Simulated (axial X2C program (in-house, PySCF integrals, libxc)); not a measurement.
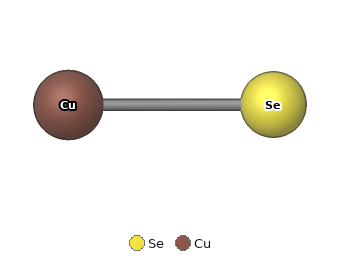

*The molecule at the reference distance of 2.160 Å.*

**Relativistic diatomic calculation, with input and output: SeCu⁻**

System: SeCu⁻. The reference is closed-shell SeCu⁻; the roots are vertical excitation energies. The distance is the PBE0 minimum at charge −1.
Method: EOM-EE-CCSD, two-component X2C with atomic mean-field Coulomb and Gaunt terms, Se dyall-acv3z, Cu dyall-acv3z (cores contracted) (axial X2C program (in-house, PySCF integrals, libxc)).

## Key numbers

| quantity | value |
| --- | --- |
| outcome | converged |
| HF energy of the reference SeCu⁻ | −4080.10147 hartree |
| MP2 energy of the reference SeCu⁻ | −4080.85051 hartree |
| CCSD energy of the reference SeCu⁻ (with the MP2 share of the virtual spinors left out of the coupled-cluster step) | −4080.78719 hartree |
| CCSD(T) energy of the reference SeCu⁻ | −4080.80526 hartree |
| T1 diagnostic (spinor form; for a closed shell √2 times the usual value) | 0.064 |
| hardware | 1 thread of Arm Neoverse N1, 16 GiB of memory available, shared host |
| wall time | 3 min |
| peak memory | 1.1 GiB |

## Input file
```
{"zs": [34, 29], "q": -1, "bas": ["dyall-acv3z", "dyall-acv3z"], "r0": 2.22, "eom": "ee", "thr": -2.0, "nmax": 88}
```

The line is the task of a batch: nuclear charges, charge, bases, a first guess of the distance and further settings. This report covers the levels named above. The log is that of the reference distance 2.16 Å.

Launched within a batch (the task file carries these settings):
```bash
python <driver script> task.json out
```

## Output
```
two-component X2C + atomic mean field  HF
basis functions 239  fitting functions 1303  grid points 5801
iter        total energy     max residual
   1      -4074.357812780     5.09e+00
   2      -4080.003554515     6.76e-02
   3      -4079.950413434     1.08e-01
   4      -4080.099147287     8.10e-03
   5      -4080.101176642     2.96e-03
   6      -4080.101403933     8.11e-04
   7      -4080.101442283     5.50e-04
   8      -4080.101462700     3.00e-04
   9      -4080.101470837     1.64e-04
  10      -4080.101473430     3.84e-05
  11      -4080.101473594     9.83e-06
  12      -4080.101473608     4.39e-06
  13      -4080.101473611     2.94e-06
  14      -4080.101473612     1.99e-06
converged
one-electron -6182.28520215  Coulomb 2015.62209536  exact exchange -153.59395711  xc functional 0.00000000  nuclear repulsion 241.55959721  atomic mean-field constant -1.40400691
correlated 18  virtual 326  natural virtual 84  E(MP2) -0.749040343  MP2 remainder -0.168186123
iter   CCSD correlation   residual
   1     -0.475491989   3.05e-01
   2     -0.509224641   2.30e-01
   3     -0.516073700   6.10e-02
   4     -0.517166225   3.40e-02
   5     -0.517046279   1.99e-02
   6     -0.517256031   1.29e-02
   7     -0.517505769   9.17e-03
   8     -0.517454500   5.96e-03
   9     -0.517399265   3.50e-03
  10     -0.517558767   2.09e-03
  11     -0.517520468   1.32e-03
  12     -0.517514444   5.95e-04
  13     -0.517526079   3.69e-04
  14     -0.517528211   2.24e-04
  15     -0.517528294   1.33e-04
  16     -0.517530341   9.23e-05
  17     -0.517531014   6.66e-05
  18     -0.517531241   5.28e-05
  19     -0.517532172   4.30e-05
  20     -0.517532099   3.34e-05
  21     -0.517531866   2.52e-05
  22     -0.517532245   1.70e-05
  23     -0.517532181   1.14e-05
  24     -0.517532077   8.46e-06
  25     -0.517532206   5.75e-06
  26     -0.517532229   4.19e-06
  27     -0.517532181   3.22e-06
  28     -0.517532209   2.54e-06
  29     -0.517532219   1.92e-06
(T) -0.01806334030195768  T1 0.0637  D1 0.1583  max T2 0.051
EOM-EE-CCSD roots
2*Omega      energy/Eh   energy/eV  one-particle weight
    0       0.03613017      0.9832      0.923
    0       0.03650143      0.9933      0.922
    0       0.06132375      1.6687      0.944
    0       0.07499852      2.0408      0.926
    0       0.07551077      2.0548      0.923
    2       0.03207219      0.8727      0.923
    2       0.04259962      1.1592      0.914
    2       0.06140565      1.6709      0.944
    2       0.07501096      2.0412      0.925
    4       0.02995135      0.8150      0.924
    4       0.07491447      2.0385      0.924
    4       0.07535456      2.0505      0.924
    6       0.07500215      2.0409      0.926
```

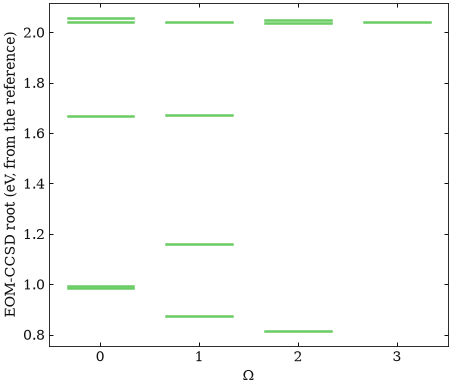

*EOM-CCSD roots by Ω at 2.16 Å.*

The lowest has Ω = 2 and lies at 0.815 eV, with one-particle weight 0.92.
